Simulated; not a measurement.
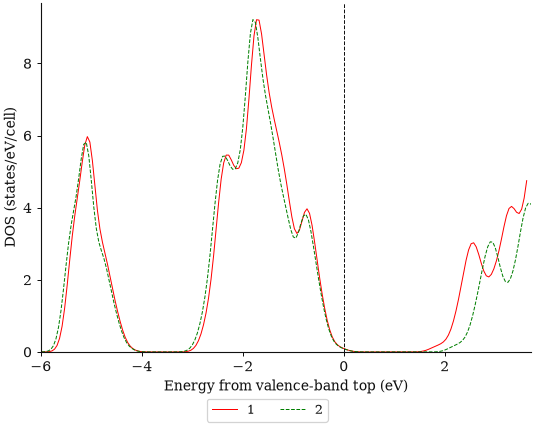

Total densities of states of TlI, space group P2_1/m, 4 atoms in the cell, NiAs type, shear (xy) strain −4.1%, by two methods on the same cell. The curves are built from the levels of the k mesh with Gaussians 0.3 eV wide, which also blur the band edges. Each is counted from its own valence-band top.

### Which curve is which? The methods: r2SCAN, PBE.

1 is PBE; 2 is r2SCAN. PBE gives a gap of 1.74 eV and r2SCAN gives a gap of 2.12 eV.

Settings. PBE: DFT, PBE, plane waves, PAW, no spin polarisation, 6×6×4 k mesh, 420 eV cutoff, Fermi-Dirac smearing of 0.02 eV. r2SCAN: DFT, r2SCAN, plane waves, PAW, no spin polarisation, 6×6×4 k mesh, 500 eV cutoff.

Spin-orbit coupling is left out, which matters for Tl and I.

Wall times with 4 atoms in the input: PBE single point, 4.8 s; r2SCAN single point, 11 s. They ran on 4 threads (processor not recorded). This isn't a like-for-like benchmark. The program was a development build.
